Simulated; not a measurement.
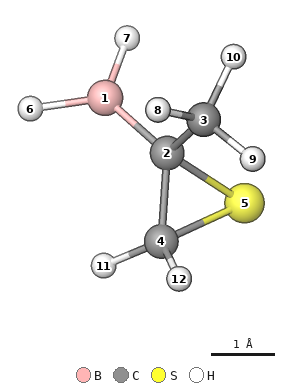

C3H7BS (coarse preliminary run), before the relaxation. A ball-and-stick model, seen from a free direction.

The start comes from a force field.

All numbers below come from RKS PBE-D4/def2-SVP.

The input:
```yaml
crystal:
  periodic: [false, false, false]
  atoms:
    - {symbol: B, position_ang: [-0.900800, 1.303100, -0.022700]}
    - {symbol: C, position_ang: [-0.005300, 0.071500, -0.172400]}
    - {symbol: C, position_ang: [1.078900, -0.116900, 0.843100]}
    - {symbol: C, position_ang: [-0.511900, -1.127700, -0.763900]}
    - {symbol: S, position_ang: [0.546300, -0.234900, -1.920400]}
    - {symbol: H, position_ang: [-2.025800, 1.252900, 0.438200]}
    - {symbol: H, position_ang: [-0.520000, 2.419600, -0.329600]}
    - {symbol: H, position_ang: [0.704800, -0.274900, 1.852400]}
    - {symbol: H, position_ang: [1.763000, -0.967700, 0.642900]}
    - {symbol: H, position_ang: [1.748600, 0.793200, 0.921000]}
    - {symbol: H, position_ang: [-1.660100, -1.076300, -1.054300]}
    - {symbol: H, position_ang: [-0.140900, -2.097000, -0.400200]}
basis:
  gaussian: {orbitals: def2-SVP}
hamiltonian: {xc: pbe, dispersion: d4}
relax: {f_tol: 0.03, max_steps: 200}
```

Question: What does the optimiser find from here?

Answer: The largest move after the best rigid fit is that of H6, 0.86 Å. By element the largest moves are H 0.86 Å, S 0.65 Å, C 0.30 Å, B 0.24 Å. Some distances before and after: B1–S5 2.839 → 2.092 Å, C4–H11 1.185 → 1.104 Å, C4–S5 1.804 → 1.857 Å, C2–C4 1.430 → 1.482 Å. Among the angles between lasting bonds that change: B1–C2–S5 113.5° → 73.7°, B1–C2–C4 120.5° → 108.2°, B1–C2–C3 117.3° → 129.2°. Over 10 geometry steps the energy falls by 97.8 kJ/mol. The largest force component goes from 3.4 to 0.014 eV/Å. The run took about 50 core-seconds on a shared host.

The structure at the end:

```xyz
12

B    -0.8551    1.2949   -0.2598
C    -0.0491   -0.0024    0.1162
C     1.1961   -0.1378    0.9409
C    -0.6265   -1.1403   -0.6369
S     0.0645    0.1655   -1.7615
H    -2.0622    1.2185   -0.4171
H    -0.3097    2.3742   -0.1063
H     0.8951   -0.3707    1.9855
H     1.8633   -0.9511    0.5885
H     1.7611    0.8133    0.9674
H    -1.7254   -1.2213   -0.7115
H    -0.0752   -2.0980   -0.6714
```

The end point in the same view:

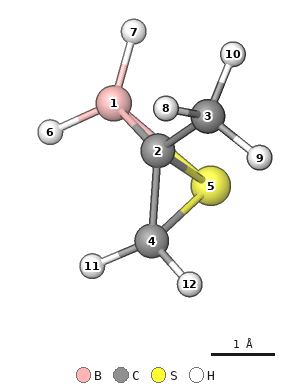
